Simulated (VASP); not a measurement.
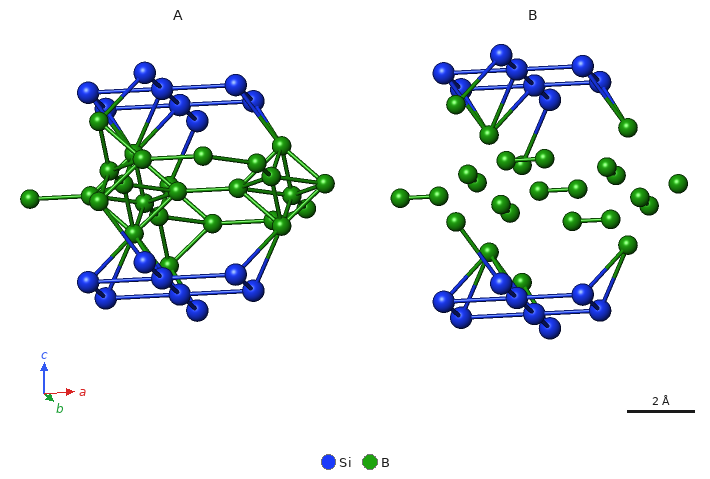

Two geometries of crystalline Si2B3 (a generated structure, set up in P4/mmm), drawn at one scale. One is the start of a relaxation, the other its converged end. A ball-and-stick model of the atoms within 5.0 Å of the atom that moves most (axes of the cell of the calculation), seen from a free direction.

Method: VASP, Kohn-Sham DFT of a periodic cell, PBE, VASP PAW PBE potentials, recommended. Settings: plane-wave cutoff 520 eV; k-point mesh 4 × 4 × 3; occupations gaussian; smearing width 0.15 eV; no spin polarisation.

Which of the two is the end point?

Structure A is the relaxed one. The run lets cell and atoms move. The largest moves relative to the cell, 0.31 Å, are those of B atoms. Largest moves by element: B 0.31 Å, Si 0.08 Å. The drawn cell changes as follows: a = b 4.304 → 4.570 Å (+6.2 %), c 7.055 → 5.850 Å (−17.1 %); the volume changes by −6.5 %. Some distances before and after: B–B 1.188 → 1.877 Å, B–B 2.389 → 1.828 Å, Si–Si 2.884 → 3.219 Å, B–B 2.203 → 1.904 Å. New near contacts form, among them: B–B (2.39 → 1.83 Å). The space group stays P4/mmm (No. 123). The energy falls by 1704 meV per atom in 18 geometry steps. Largest force component: 29 eV/Å at the start, 0.03 eV/Å at the end. The pressure goes from 31.88 to 0.12 GPa. At step 1 the optimiser overshot: the energy rose above the start, and later steps came back.

The PBE cell relaxation behind this (10 atoms in its input) took 4.2 min on one MPI rank of Intel Xeon Platinum 8488C (Sapphire Rapids). Command: `mpirun -np 1 vasp_std > vasp.out`. The host was shared with other jobs.
